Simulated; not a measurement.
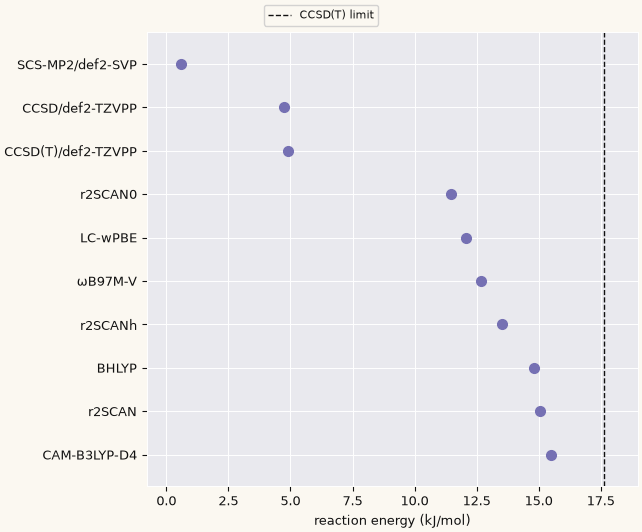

Electronic reaction energy of GeH₂SClF ([F][GeH]([SH])[Cl]) + SiSbH₃ClF ([F][Sb]([SiH3])[Cl]) → GeHSCl₂F ([F][Ge]([SH])([Cl])[Cl]) + SiSbH₄F ([F][SbH][SiH3]) (SMILES in brackets) at several levels (functionals in def2-TZVPP unless a basis is named), isolated molecules at PBE0-D4 triple-zeta geometries, minima by their frequencies, no zero-point or thermal terms. The line is frozen-core CCSD(T) at the basis limit (MP2 extrapolated from triple and quadruple zeta, plus CCSD(T) less MP2 in a smaller set). No dispersion term is added to r2SCAN0, LC-wPBE, r2SCANh, BHLYP and r2SCAN. The distance of SCS-MP2/def2-SVP, CCSD/def2-TZVPP and CCSD(T)/def2-TZVPP to the limit includes basis error. Core potentials past Kr. The limit lies 12.7 kJ/mol from CCSD(T)/def2-TZVPP, so the line itself is uncertain by a part of that.

**What range do the values span, the line included?**

From 0.6 kJ/mol (SCS-MP2/def2-SVP) to 17.6 kJ/mol (CCSD(T) limit).

**Which level comes closest to the line (CCSD(T) limit), and which misses most?**

Closest CAM-B3LYP-D4 (15.5 kJ/mol), against 17.6 kJ/mol; farthest SCS-MP2/def2-SVP (0.6 kJ/mol).

Known limits of this run: no scalar relativity up to krypton; outer-core shells are correlated without core-valence functions, which makes the correlated values less sure; spin-orbit coupling is left out, and with Sb it can shift these values.
